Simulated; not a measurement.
# CHAlCl$_{2}$O$_{2}$: what the fields show

The calculation's input:

```
crystal:
  periodic: [false, false, false]
  atoms:
    - {symbol: Al, position_ang: [-0.149532, -0.920139, 0.094896]}
    - {symbol: H, position_ang: [-1.114721, 0.414762, 0.184081]}
    - {symbol: Cl, position_ang: [-0.384949, -2.057799, -1.633089]}
    - {symbol: Cl, position_ang: [0.298511, -1.801204, 1.927573]}
    - {symbol: O, position_ang: [1.118320, 0.493777, -0.250377]}
    - {symbol: C, position_ang: [0.301716, 1.390589, -0.157996]}
    - {symbol: O, position_ang: [-0.069446, 2.480014, -0.165087]}
basis:
  gaussian: {orbitals: def2-TZVPP}
hamiltonian: {xc: pbe0, dispersion: d4}
output: {orbitals: {seedname: orbitals}}
```

Launched as:

```sh
dft run in.yaml --threads 4 --pin off --events-out ev --progress --plain --max-ram 9574MiB
```

A transition-state structure; geometry: PBE0-D4/def2-TZVP.

The calculation used an electronic-structure code, RKS PBE0-D4/def2-TZVPP.

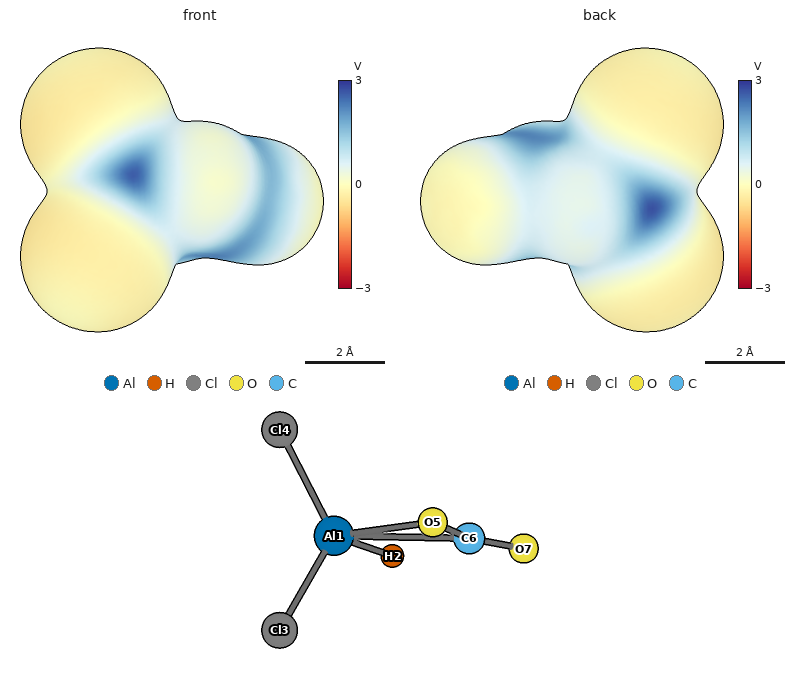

Figure 1. The molecular electrostatic potential painted on the density surface at 0.002 e/bohr³, seen from the front and from behind; the colour scale runs from red (negative) to blue (positive). The bare structure is drawn below in the same view.

Question: Describe the electrostatic potential map.

Answer: The most negative region (about −0.4 V) lies over Cl3 and Cl4, the most positive (about +2.5 V) over Al1.

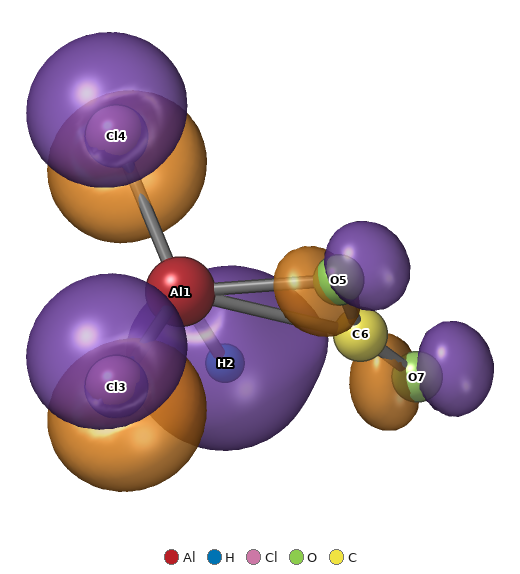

Figure 2. The HOMO at ±0.1 Å⁻³ᐟ² (orange and purple are the two phases), seen at a tilt.

Question: What is the character of this orbital?

Answer: It lies mainly on Cl4 (about 25 %), Cl3 (about 25 %), H2 (about 20 %), Al1 (about 10 %) and O7 (about 5 %). Its energy is −9.25 eV.

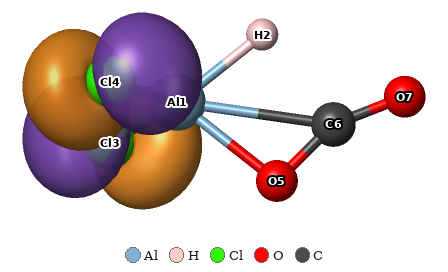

Figure 3. The HOMO−1 at ±0.15 Å⁻³ᐟ² (orange and purple are the two phases), seen from one side.

Question: Describe this orbital and give its energy.

Answer: Its weight (Hirshfeld) is mainly on Cl4 (about 45 %) and Cl3 (about 45 %); largely a combination of lone pairs on Cl4 and Cl3. Its energy is −9.31 eV.

Cost: the PBE0-D4/def2-TZVPP run behind this (7 atoms in its input) took 2.9 s of wall time on 4 threads of Arm Neoverse V2. The host was shared, so the time is rough. The program was a development build.
